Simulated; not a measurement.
```
atom    x (Å)    y (Å)    z (Å)
   C  -0.2277  -0.0878  -0.7818
  Al   0.2424   0.4191   1.0046
  Se   0.4769  -1.6992   0.3086
   H  -1.2531  -0.2717  -1.0909
   H   0.4210   0.0920  -1.6348
   H   0.3826   1.4837   2.1482
```

Geometry: PBE0-D4/def2-TZVP.

The calculation used an electronic-structure code, RKS PBE0-D4/def2-TZVPP.

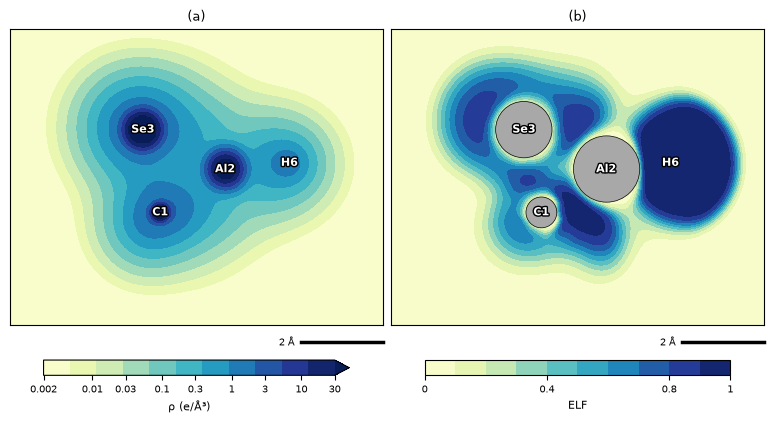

CH3AlSe (SMILES [CH2]1[AlH][Se]1). (a) total electron density; (b) electron localisation function on the plane of atoms C1, Al2 and H6. Grey discs cover the atomic cores in the ELF map.

**Describe what can be read from this map.**

- Atoms in the plane: C, Al, Se and H.
- C–Al (1.92 Å): the density is about 0.72 e/Å³ at the midpoint; the ELF peaks at about 0.95 in the valence shell of C, 0.7 Å from its nucleus, and is about 0.75 at the midpoint.
- C–Se (2.07 Å): ρ is about 0.8 e/Å³ halfway; the ELF peaks at about 0.80 between the atoms, as expected for a shared electron pair.
- Al–Se (2.24 Å): the density is about 0.61 e/Å³ at the midpoint; the ELF peaks at about 0.70 in the valence shell of Se, 1.1 Å from its nucleus, and is about 0.70 at the midpoint.
- Al–H (1.57 Å): ρ at the midpoint is about 0.58 e/Å³; the ELF climbs to about 1 towards the hydrogen.
- The ELF also peaks beside Se3, away from the bonds: lone-pair regions.

Cost: the PBE0-D4/def2-TZVPP single point behind this (6 atoms in its input) took 2.7 s on 2 threads of Arm Neoverse V1. Launch command: `dft run in.yaml --threads 2 --pin off --events-out ev --progress --plain --max-ram 4352MiB`. The host was shared with other jobs. The program was a development build.
